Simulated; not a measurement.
Single-point calculation of P

System: P (R-3m, 3 atoms in the cell).
Method: DFT, PBE, plane waves, PAW, no spin polarisation.

The structure was made by a generator, so it may or may not be a known phase. Figures and captions count atoms from 1; the log counts them from 0 in places.

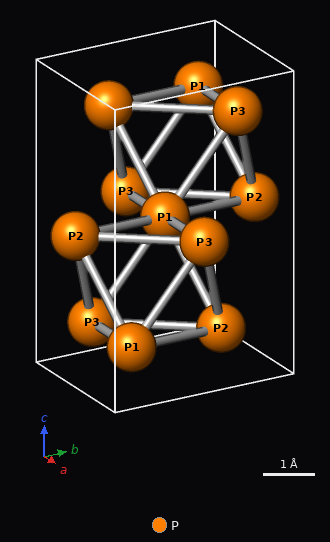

Figure 1. The structure (ball-and-stick view of the cell 3 times as large as that of the calculation, set on its symmetry axes, seen slightly off an axis; atoms are numbered from 1 in the order of the input). An atom can appear more than once, as a periodic image.

**The input**
```yaml
crystal:
  lattice:
    - [2.6208744514, 1.51316257, 2.0433863838]
    - [-2.6208744514, 1.51316257, 2.0433863838]
    - [0.0, -3.02632514, 2.0433863838]
  atoms:
    - { symbol: P, position: [0.0, 0.5, 0.0] }
    - { symbol: P, position: [0.0, 0.0, 0.5] }
    - { symbol: P, position: [0.5, 0.0, 0.0] }
basis:
  ecutwfc: 420
kpoints:
  mp_grid: { grid: [12, 12, 12] }
hamiltonian:
  xc: pbe
scf:
  occupations: { method: gaussian, width: 0.1 }
  eigensolver: { kind: davidson }
output:
  forces: true
  eigenvalues: true
  stress: true
```

Run as:
```bash
dft run input.yaml --threads 1 --pin off --max-ram 2560MiB --backend cpu --events-out ev --progress --plain --runs-dir out
```

**What the program printed**
```
Engine: dft, x86_64-unknown-linux-gnu
Pseudopotentials: kind: paw
Pseudopotential: P, paw, valence charge 5, recommended cutoff 420 eV (normal), P.paw
Functional definition: PBE
  parameter kappa = 0.804
  parameter beta = 0.06672455060314922
  exchange = pbe_x(kappa = kappa, mu = beta*pi^2/3)
  correlation = pbe_c(beta = beta)
Crystal: 3 atoms, lattice volume = 48.622 Å³
Basis set: ecut = 420 eV, 943 PW (Γ), exchange–correlation on 50×50×50 points (8 copies of the dense FFT grid, shifted against one another)
Bands: 12, of which v1, the nominal top of the filled ones, is band 8 counted from 1 (7 counted from 0)
Symmetry: 12 space group operations
Space group: R-3m (ITA 166), of the structure as read, at distance tolerance 3.6e-5 Å
k-points: 189 of 1728
Non-local potential: P, projectors of the file, l = 0: 2, l = 1: 2, l = 2: 2
PAW form: soft (Blöchl's): semilocal exchange-correlation on the pseudo side does not see the compensation charge
PAW one-centre angular grid: P, 110 points (default); XC on 64 Gauss nodes
Initial density: superposition of atomic densities (neutral atoms: chi_scale 0, normalization atom), corrected by the library's trained network
Initial wavefunctions: pseudopotential atomic-orbital guess
Functional: x = pbe(κ = 0.804, μ = 0.2195149727645171), c = pbe(β = 0.06672455060314922)
SCF iter   1: F=—  HF=-2265.402497 eV  |F-HF|=—  |Δ(HF+E_count)|=         —  Δρ=1.44e-3  dr2=4.63e-4  ethr=1.77e-3  ⟨swp⟩=7.9  Hψ=11126  notcnv=6
preconditioner: auto → none  [metal: Δε(μ)=0.002 eV  Ē_g=9.545 eV  σ=0.100 eV  W_gap=0.01  n_scr=6 (ndim 8)  ℏωp=20.6 eV  f_vac=0.003  D(μ)=1.13/eV (n_scr^D=6)  sad-step TF]
SCF iter   2: F=—  HF=-2265.403973 eV  |F-HF|=—  |Δ(HF+E_count)|=   1.48e-3  Δρ=9.13e-4  dr2=2.06e-4  ethr=3.09e-6  ⟨swp⟩=3.8  Hψ=5519  notcnv=0  defer=5
iter 3 solved again at ethr=8.86e-8 eV; its pass at ethr=1.37e-6 eV (dr2=1.33e-5 eV) is discarded
SCF iter   3: F=—  HF=-2265.404884 eV  |F-HF|=—  |Δ(HF+E_count)|=   9.11e-4  Δρ=1.71e-4  dr2=1.34e-5  ethr=8.86e-8  ⟨swp⟩=2.1  Hψ=9061  notcnv=0  defer=3
SCF iter   4: F=—  HF=-2265.404877 eV  |F-HF|=—  |Δ(HF+E_count)|=   6.88e-6  Δρ=7.52e-5  dr2=1.84e-6  ethr=8.86e-8  ⟨swp⟩=2.1  Hψ=3734  notcnv=0  defer=1
SCF iter   5: F=—  HF=-2265.404878 eV  |F-HF|=—  |Δ(HF+E_count)|=   1.41e-6  Δρ=1.72e-5  dr2=1.36e-7  ethr=1.23e-8  ⟨swp⟩=3.2  Hψ=5207  notcnv=0  defer=1
SCF iter   6: F=-2265.404878 eV  HF=-2265.404878 eV  |F-HF|=7.23e-9  |Δ(HF+E_count)|=   1.25e-7  Δρ=7.88e-6  dr2=3.21e-8  ethr=9.04e-10  ⟨swp⟩=3.0  Hψ=4452  notcnv=0  defer=1
the search or the solves at the SCF's close seem to have found levels that the self-consistency loop had missed (the run counts 5). By its estimate they hold under 1e-12 electrons; where the run keeps them, the occupations were computed again with them
SCF 1 converged in 6 iterations: F = -2265.404878 eV  dr2 = 3.21e-8
  Residual-converged pass: ⟨swp⟩=3.2  Hψ=4765  notcnv=0  max |occ|·‖R‖ = 6.6e-6 eV (tolerance 6.7e-6 eV)  dr2=3.26e-8  dr2_onsite=1.14e-9  max |Δocc| = 2.4e-8
  greatest PAW one-centre occupation: 0.830 electrons in one spin orbital (limit 2), on the P atom at site 2 (counted from 0), in its partial waves of l = 0
SCF converged after 6 iterations
Free energy (F): -2265.404878 eV
Harris-Foulkes:  -2265.404878 eV  (|F-HF|=7.23e-9)
Internal energy: -2265.399227 eV  (E = F + TS)
E sigma→0 (E₀):  -2265.402053 eV
Entropy (-TS):   -0.005652 eV (-1.884 meV/atom)
Fermi energy:    9.598209 eV
--- Per-component energies (eV) ---
  E_band       = 45.429638
  E_kinetic    = 209.438590
  E_local      = -123.319392  (includes V_loc(G=0)·N_el)
  E_nonlocal   = 100.589712
  E_hartree    = 31.506234
  E_xc         = -183.969213
  E_vxc        = -181.975151  (∫ρ·V_xc dr)
  E_paw        = -1707.614311  (= ΣΔE_a)
  E_vpaw       = -22.318135  (= ΣTr[D̂ρ^β])
  E_aug_tail   = 0.000011  (compensation charges beyond the density's cutoff)
  E_ewald      = -592.030857
  E_smearing   = -0.005652  (= −TS)
  E_closure    = 0.000000  (closes the sum)
  Σ components = -2265.404878   (vs F -2265.404878, Δ=0.00e0)
--- Forces (eV/Å), atoms counted from 1 ---
  atom   1  P      0.00000000    -0.00000000     0.00000000
  atom   2  P      0.00000000    -0.00000000     0.00000000
  atom   3  P     -0.00000000     0.00000000    -0.00000000
  max |Σ_I F_I| component: 9.20e-31 eV/Å
--- Stress (GPa, compression-positive) ---
       -0.000913       0.000000       0.000000
        0.000000      -0.000913       0.000000
        0.000000      -0.000000       0.040915
  P = ⅓ Tr σ = 0.0130 GPa (0.130 kbar)
--- Band table (eV; the first three rows and the last of 189) ---
  k-point 0: bands = ["-6.5091", "2.8320", "2.8320", "3.7224", "3.7224", "4.1898", "10.1258", "10.9738", "11.8940", "11.8940", "14.8079", "14.8079"]
  k-point 1: bands = ["-6.4427", "1.9208", "2.8750", "3.7828", "4.0712", "4.7670", "10.3636", "10.7351", "11.5738", "11.6494", "14.0848", "14.4373"]
  k-point 2: bands = ["-6.2457", "0.6799", "2.9990", "3.9596", "4.2777", "5.8332", "10.1127", "10.7450", "10.9926", "11.1029", "13.5316", "13.7967"]
  k-point 188: bands = ["-0.9073", "-0.9073", "-0.1298", "0.3976", "3.2618", "3.2618", "3.6960", "10.6689", "15.8380", "15.8380", "16.7160", "16.9555"]
```

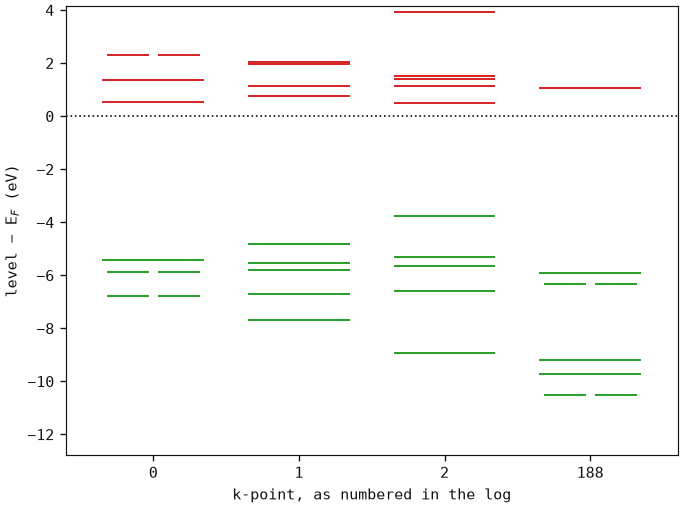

Figure 2. Kohn–Sham levels near the Fermi level (dotted) at the few k-points that the log prints; levels within 0.02 eV of each other stand side by side. The system is metallic on the full mesh.

**Summary**

- outcome: converged
- space group (tolerance 0.01 Å): R-3m (166)
- electrons treated: 15
- free energy: −2265.4049 eV
- Fermi energy: 9.598 eV
- gap on the k-point mesh: none (metallic)
- pressure: 0.01 GPa
- largest force (length of the vector): under 0.001 eV/Å
- hardware: 1 thread of Intel Xeon @ 2.70GHz, 189 GiB of memory available, shared host
- wall time: 6.3 s
- peak memory: 0.35 GiB

**Notes**

Settings chosen away from the usual ones: scf.eigensolver.kind set to davidson.
